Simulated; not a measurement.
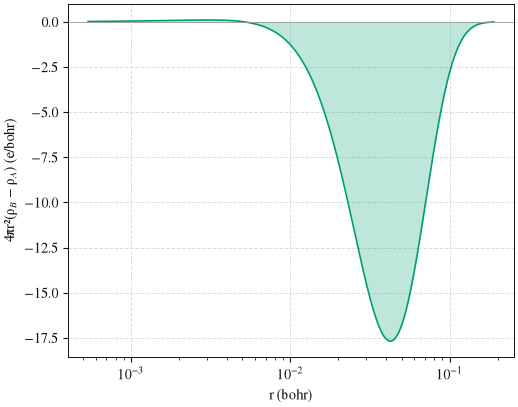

Two charge states of neptunium were computed: Np⁸⁶⁺ in [He] 2s2 2p3 (2p1/2: 2, 2p3/2: 1); Np⁸⁷⁺ in [He] 2s2 2p2 (2p1/2: 2). Level of theory: Dirac Kohn-Sham, Slater X-alpha with alpha = 0.926, spin-unpolarised, spherical densities, point nucleus. Computed with the in-house radial solver.

The plot shows the radial density of run B less that of run A; on the logarithmic r axis, areas aren't charges.

Q: Which run is A and which is B? Where does the charge move?

Answer: A is Np⁸⁶⁺ in [He] 2s2 2p3 (2p1/2: 2, 2p3/2: 1); B is Np⁸⁷⁺ in [He] 2s2 2p2 (2p1/2: 2). B holds hardly more charge than A anywhere and 1.0 electrons fewer where it is negative (most at r = 0.043 bohr), a net change of −1. The energy of B less that of A is 27.37 keV.

Of two timed runs behind this, the shorter took 0.04 s of wall time and the longer 0.05 s, on one thread (processor not recorded).
